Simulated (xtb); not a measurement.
CH6NOSi: calculation of the molecule and its ions (part 1 of 2)

The run: calculation of the molecule and its ions of CH6NOSi, multiplicity 2. Method and program: GFN1-xTB, ALPB solvent furane (xtb 6.7.1 later snapshot).

The run did not end well. The geometry was optimised with GFN2-xTB/ALPB(furane).

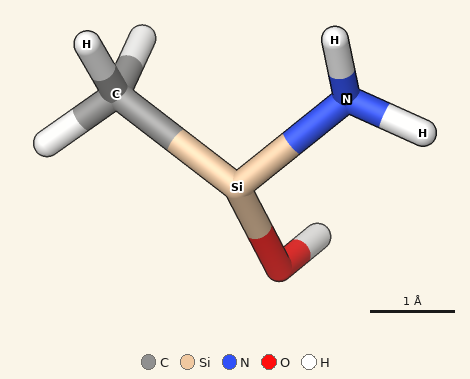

Fig. 1: The input geometry (stick view, seen at a tilt).

The input (mol.coord):
```
$coord
     -2.676475802091     -0.087078579823     -0.754284182644  c
      0.782063156676     -1.083606754383     -0.701541926506  si
      1.889404871185     -0.396577924514      2.322341126336  n
      2.519817506360      0.545601726702     -2.670617651105  o
     -3.460107431451     -0.244133718040     -2.643065444208  h
     -2.859892619747      1.870413123632     -0.144941993759  h
     -3.807363504112     -1.248542050540      0.499586895567  h
      0.976950611909     -1.169513704008      3.803640743647  h
      3.770570536466     -0.482881716626      2.620880059505  h
      2.865013777545      2.296338494861     -2.332035421356  h
$end
```

Run on 1 thread of Arm Neoverse V2, 24 GiB of memory available, shared host.

Launch command:
```bash
xtb mol.coord --alpb furane -u 1 --vipea | tee out.txt
```

What the program printed:
```
* xtb version 6.7.1
   ID    Z sym.   atoms
    1    6 c      1
    2   14 si     2
    3    7 n      3
    4    8 o      4
    5    1 h      5-10

           -------------------------------------------------
          |                Calculation Setup                |
           -------------------------------------------------

          program call               : xtb mol.coord --alpb furane -u 1 --vipea
          coordinate file            : mol.coord
          omp threads                :                     1

           -------------------------------------------------
          |                 G F N 1 - x T B                 |
           -------------------------------------------------

      * Hamiltonian:
        H0-scaling (s, p, d)           1.850000    2.250000    2.000000
        zeta-weighting                 0.000000
      * Dispersion:
        s8                             2.400000
        a1                             0.630000
        a2                             5.000000
        s9                             0.000000
      * Repulsion:
        kExp                           1.500000
        rExp                           1.000000
      * Coulomb:
        alpha                          2.000000
        third order                    atomic
        anisotropic                    false
      * Halogen bond correction:
        rad-scale                      1.300000
        damping                        0.440000

      * Solvation model:               ALPB
        Solvent                        furane
        Parameter file                 internal GFN1-xTB/ALPB
        Dielectric constant                2.9400E+00
        Reference state                gsolv [1 M gas/solution]
        Free energy shift                  2.8947E-03 Eh       1.8165E+00 kcal/mol
        Temperature                        2.9815E+02 K
        Density                            9.3600E-01 kg/L
        Solvent mass                       6.8070E+01 g/mol
        Interaction kernel             P16
        Born radius scaling (c1)           1.3436E+00
        Born radii integrator          GBOBC
        Born offset                        0.0000E+00 a0       0.0000E+00 AA
        H-bond correction              true
        Ion screening                  false
        Surface tension                    1.0000E-05 Eh       1.5569E+01 dyn/cm
        Grid points                               230 per atom

          ...................................................
          :                      SETUP                      :
          :.................................................:
          :  # basis functions                  34          :
          :  # atomic orbitals                  33          :
          :  # shells                           21          :
          :  # electrons                        25          :
          :  # halogen bonds                     0          :
          :  max. iterations                   250          :
          :  Hamiltonian                  GFN1-xTB          :
          :  restarted?                      false          :
          :  GBSA solvation                   true          :
          :  PC potential                    false          :
          :  electronic temp.          300.0000000     K    :
          :  accuracy                    1.0000000          :
          :  -> integral cutoff          0.2500000E+02      :
          :  -> integral neglect         0.1000000E-07      :
          :  -> SCF convergence          0.1000000E-05 Eh   :
          :  -> wf. convergence          0.2000000E-04 e    :
          :  Broyden damping             0.4000000          :
          :  net charge                          0          :
          :  unpaired electrons                  1          :
          ...................................................

 iter      E             dE          RMSdq      gap      omega  full diag
   1    -15.2589579 -0.152590E+02  0.701E+00    4.72       0.0  T
   2    -15.2846136 -0.256557E-01  0.437E+00    4.58       1.0  T
   3    -15.2794167  0.519690E-02  0.107E+00    4.78       1.0  T
   4    -15.2879200 -0.850333E-02  0.123E-01    4.68       1.0  T
   5    -15.2880057 -0.856416E-04  0.397E-02    4.69       1.0  T
   6    -15.2880070 -0.130942E-05  0.661E-03    4.69       4.8  T
   7    -15.2880072 -0.170123E-06  0.112E-03    4.69      28.1  T
   8    -15.2880072 -0.117107E-07  0.177E-04    4.69     178.4  T
   9    -15.2880072 -0.751399E-11  0.832E-05    4.69     380.0  T

   *** convergence criteria satisfied after 9 iterations ***

         #    Occupation            Energy/Eh            Energy/eV
      -------------------------------------------------------------
         1        2.0000           -0.7511466             -20.4397
       ...           ...                  ...                  ...
         7        2.0000           -0.5224278             -14.2160
         8        2.0000           -0.4947210             -13.4620
         9        2.0000           -0.4942077             -13.4481
        10        2.0000           -0.4867039             -13.2439
        11        2.0000           -0.4389419             -11.9442
        12        2.0000           -0.4118034             -11.2057
        13        1.0000           -0.3006964              -8.1824 (HOMO)
        14                         -0.1282991              -3.4912 (LUMO)
        15                         -0.1247368              -3.3943
        16                         -0.1112447              -3.0271
        17                         -0.0773513              -2.1048
        18                         -0.0692112              -1.8833
       ...                                ...                  ...
        33                          1.2968720              35.2897
      -------------------------------------------------------------
                  HL-Gap            0.1723973 Eh            4.6912 eV
             Fermi-level           -0.2853738 Eh           -7.7654 eV

 SCC (total)                   0 d,  0 h,  0 min,  0.005 sec
 SCC setup                      ...        0 min,  0.000 sec (  3.502%)
 Dispersion                     ...        0 min,  0.000 sec (  0.374%)
 classical contributions        ...        0 min,  0.000 sec (  0.117%)
 integral evaluation            ...        0 min,  0.001 sec ( 22.241%)
 iterations                     ...        0 min,  0.002 sec ( 33.417%)
 molecular gradient             ...        0 min,  0.002 sec ( 38.816%)
 printout                       ...        0 min,  0.000 sec (  1.349%)

         :::::::::::::::::::::::::::::::::::::::::::::::::::::
         ::                     SUMMARY                     ::
         :::::::::::::::::::::::::::::::::::::::::::::::::::::
         :: total energy             -15.143121297277 Eh    ::
         :: w/o Gsasa/hb/shift       -15.142457640107 Eh    ::
         :: gradient norm              0.028302939329 Eh/a0 ::
         :: HOMO-LUMO gap              4.691168911908 eV    ::
         ::.................................................::
         :: SCC energy               -15.288007179886 Eh    ::
         :: -> electrostatic           0.060172650727 Eh    ::
         :: -> Gsolv                  -0.007125461805 Eh    ::
         ::    -> Gelec               -0.006461804635 Eh    ::
         ::    -> Gsasa               -0.003557593020 Eh    ::
         ::    -> Ghb                 -0.000000786038 Eh    ::
         ::    -> Gshift               0.002894721888 Eh    ::
         :: repulsion energy           0.147830670934 Eh    ::
         :: dispersion energy         -0.002944788324 Eh    ::
         :: halogen bond corr.         0.000000000000 Eh    ::
         :: add. restraining           0.000000000000 Eh    ::
         :: total charge              -0.000000000000 e     ::
         :::::::::::::::::::::::::::::::::::::::::::::::::::::

           -------------------------------------------------
          |        vertical delta SCC IP calculation        |
           -------------------------------------------------

 iter      E             dE          RMSdq      gap      omega  full diag
   1    -14.8874044 -0.148874E+02  0.161E+00    3.02       0.0  T
   2    -14.9159057 -0.285013E-01  0.124E+00    2.51       1.0  T
   3    -14.9282251 -0.123194E-01  0.813E-01    2.88       1.0  T
   4    -14.9297795 -0.155436E-02  0.381E-01    2.79       1.0  T
   5    -14.9296233  0.156172E-03  0.998E-02    2.84       1.0  T
   6    -14.9298048 -0.181436E-03  0.129E-02    2.80       2.5  T
   7    -14.9298074 -0.260598E-05  0.198E-03    2.80      16.0  T
   8    -14.9298074 -0.319449E-08  0.394E-04    2.80      80.2  T
   9    -14.9298074 -0.132874E-08  0.167E-04    2.80     189.4  T
  10    -14.9298074 -0.513174E-09  0.140E-05    2.80    2264.1  T
     SCC iter.                  ...        0 min,  0.002 sec
     gradient                   ...        0 min,  0.002 sec
------------------------------------------------------------------------
empirical IP shift (eV):    4.8455
delta SCC IP (eV):    4.9016
------------------------------------------------------------------------
           -------------------------------------------------
          |        vertical delta SCC EA calculation        |
           -------------------------------------------------

 iter      E             dE          RMSdq      gap      omega  full diag
   1    -15.4736290 -0.154736E+02  0.312E+00    4.93       0.0  T
   2    -15.5222212 -0.485922E-01  0.211E+00    4.00       1.0  T
   3    -15.5376941 -0.154729E-01  0.154E+00    4.26       1.0  T
   4    -15.5422011 -0.450699E-02  0.990E-01    4.42       1.0  T
   5    -15.5432372 -0.103611E-02  0.332E-01    4.61       1.0  T
   6    -15.5434517 -0.214463E-03  0.187E-01    4.71       1.0  T
   7    -15.5434958 -0.441171E-04  0.864E-02    4.72       1.0  T
   8    -15.5435562 -0.604318E-04  0.413E-02    4.75       1.0  T
   9    -15.5436016 -0.454200E-04  0.443E-02    4.77       1.0  T
  10    -15.5439408 -0.339157E-03  0.938E-02    4.82       1.0  T
  11    -15.5436143  0.326462E-03  0.476E-02    4.77       1.0  T
  12    -15.5435013  0.113045E-03  0.426E-02    4.72       1.0  T
  13    -15.5433341  0.167241E-03  0.962E-02    4.64       1.0  T
  14    -15.5431810  0.153003E-03  0.180E-01    4.60       1.0  T
  15    -15.5430028  0.178227E-03  0.298E-01    4.57       1.0  T
  16    -15.5428105  0.192297E-03  0.433E-01    4.55       1.0  T
  17    -15.5426532  0.157276E-03  0.536E-01    4.54       1.0  T
  18    -15.5426027  0.505839E-04  0.567E-01    4.54       1.0  T
  19    -15.5426636 -0.609094E-04  0.530E-01    4.54       1.0  T
  20    -15.5427957 -0.132150E-03  0.443E-01    4.55       1.0  T
  21    -15.5429537 -0.157960E-03  0.332E-01    4.56       1.0  T
  22    -15.5431049 -0.151186E-03  0.227E-01    4.58       1.0  T
  23    -15.5432277 -0.122854E-03  0.151E-01    4.61       1.0  T
  24    -15.5433102 -0.824771E-04  0.106E-01    4.64       1.0  T
  25    -15.5433590 -0.488429E-04  0.832E-02    4.65       1.0  T
  26    -15.5433914 -0.323769E-04  0.698E-02    4.67       1.0  T
  27    -15.5434220 -0.305601E-04  0.589E-02    4.68       1.0  T
  28    -15.5434584 -0.363882E-04  0.487E-02    4.70       1.0  T
  29    -15.5435047 -0.463095E-04  0.414E-02    4.72       1.0  T
  30    -15.5435794 -0.747644E-04  0.430E-02    4.76       1.0  T
  31    -15.5436851 -0.105634E-03  0.574E-02    4.79       1.0  T
  32    -15.5437060 -0.209468E-04  0.605E-02    4.79       1.0  T
  33    -15.5436915  0.145185E-04  0.583E-02    4.79       1.0  T
  34    -15.5436757  0.157952E-04  0.559E-02    4.79       1.0  T
  35    -15.5436225  0.532421E-04  0.482E-02    4.77       1.0  T
  36    -15.5435773  0.451420E-04  0.430E-02    4.76       1.0  T
  37    -15.5435176  0.597162E-04  0.411E-02    4.73       1.0  T
  38    -15.5433978  0.119762E-03  0.684E-02    4.67       1.0  T
  39    -15.5431411  0.256789E-03  0.204E-01    4.59       1.0  T
  40    -15.5404448  0.269621E-02  0.132E+00    4.59       1.0  T
  41    -15.5436110 -0.316613E-02  0.616E-02    4.77       1.0  T
  42    -23.1568058 -0.761319E+01  0.178E+01    3.18       1.0  T
  43   -184.2277176 -0.161071E+03  0.990E+01   18.59       1.0  T
  44   -185.4498739 -0.122216E+01  0.680E+01    3.02       1.0  T
  45   -183.7901759  0.165970E+01  0.350E+02  320.50       1.0  T
  46   -183.7738554  0.163205E-01  0.163E+03 7471.22       1.0  T
  47   -183.8026172 -0.287617E-01  0.680E+03********       1.0  T
  48   -183.8074523 -0.483518E-02  0.238E+04********       1.0  T
  49   -183.8095618 -0.210946E-02  0.753E+04********       1.0  T
  50   -183.8101683 -0.606471E-03  0.216E+05********       1.0  T
  51   -183.8104114 -0.243181E-03  0.572E+05********       1.0  T
  52   -183.8105011 -0.897037E-04  0.140E+06********       1.0  T
  53   -183.8105400 -0.388119E-04  0.317E+06********       1.0  T
  54   -183.8105569 -0.169318E-04  0.674E+06********       1.0  T
```

The xtb run behind this (10 atoms in its input) lasted 0.24 s of wall time on one thread of Arm Neoverse V2. The machine was shared with other jobs.
